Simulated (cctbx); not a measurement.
# Structure factors of NbRu₃: free atoms against the crystal

NbRu₃ (space group Pm3̄m, No. 221), a = 3.890 Å. Static structure factors of the conventional cell, from a density by PBE in GPAW (a 450 eV cutoff and 6 × 6 × 6 k-points), are set against those of free spherical atoms at the same places. The cell and the atoms were relaxed with PBE first.

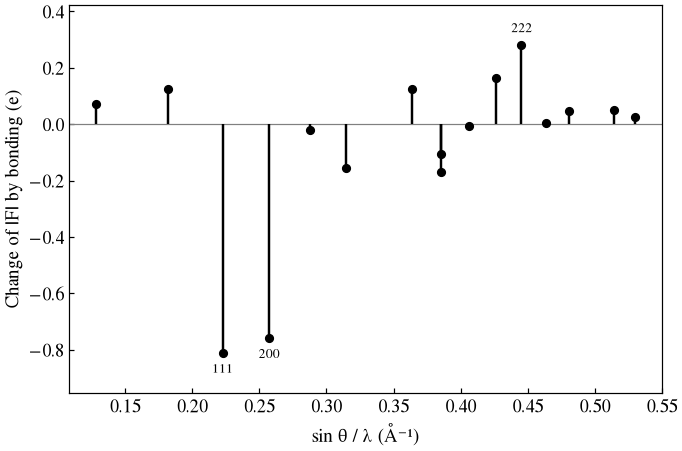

Among the reflections shown the largest change is on 111: |F| goes from 132.51 to 131.70 e, a change of −0.6 %. Past 0.36 Å⁻¹ no reflection shown changes by more than 0.29 e. The outer electrons, which bonding moves, are spread out in space, so they scatter to low angles; the compact cores rule the rest.

| reflection | d (Å) | free atoms (e) | crystal (e) | change (e) |
| --- | --- | --- | --- | --- |
| 100 | 3.890 | 3.12 | 3.20 | 0.073 |
| 110 | 2.751 | 2.87 | 2.99 | 0.125 |
| 111 | 2.246 | 132.51 | 131.70 | −0.812 |
| 200 | 1.945 | 125.45 | 124.69 | −0.760 |
| 210 | 1.740 | 2.22 | 2.20 | −0.020 |
| 211 | 1.588 | 2.07 | 1.92 | −0.155 |
| 220 | 1.375 | 106.76 | 106.88 | 0.124 |
| 221 | 1.297 | 1.74 | 1.63 | −0.107 |

The run says nothing on whether this crystal structure is the stable one.

Values given without a source come from calculations.

Wall times in the study that this comes from, which may hold more runs than are used here (NbRu3), on shared hosts:

| program | run | level | atoms | k-mesh | cutoff | hardware | wall time |
| --- | --- | --- | --- | --- | --- | --- | --- |
| GPAW | SCF and density | PBE | 4 | 6×6×6 | 450 eV | 4 MPI ranks of Arm Neoverse N1 | 17 s |
| cctbx | structure factors | – | – | – | – | 1 thread of Arm Neoverse N1 | 0.43 s |

Each time is that of one step. Some steps read the files of earlier runs, which need not all be listed here.
